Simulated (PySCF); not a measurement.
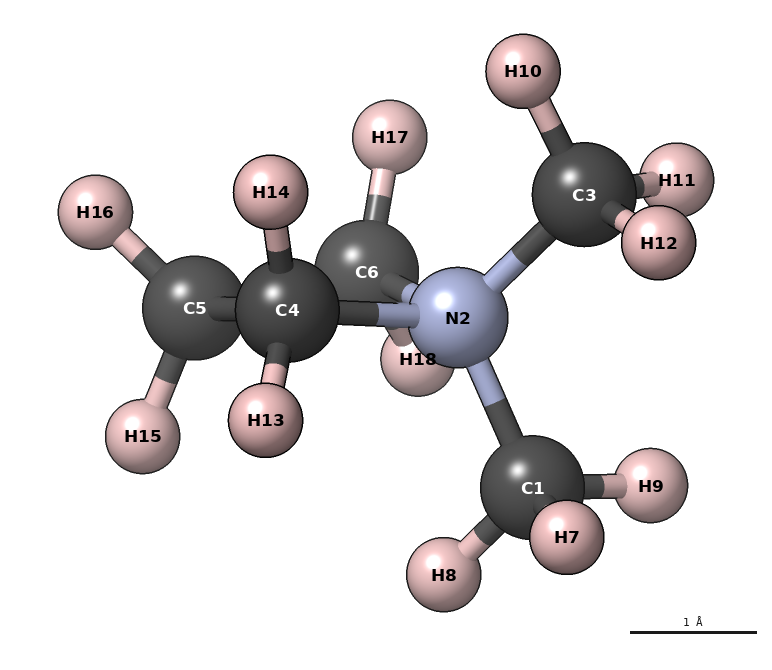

The atoms are numbered. The species has charge +1 and is a spin singlet. Geometry: a frame of a GFN2-xTB molecular-dynamics simulation, not a minimum.

Question: What is the geometry at C1?

Answer: C1 has 4 neighbours (N2 at 1.48, H7 at 1.11, H8 at 1.07, H9 at 1.11 Å); the arrangement is tetrahedral.

Question: Describe the coordination of atom 3.

Answer: C3 has 4 neighbours (N2 at 1.46, H10 at 1.12, H11 at 1.08, H12 at 1.11 Å); the arrangement is tetrahedral.

Question: Which bond is the longest?

Answer: C4–C5, 1.566 Å.

Question: What is the dihedral angle C1–N2–C6–C5?

Answer: 102° in size, that is anticlinal.

The PBE0/pcSseg-1 NMR shielding run behind this (18 atoms in its input) took 48 s on one thread (processor not recorded).
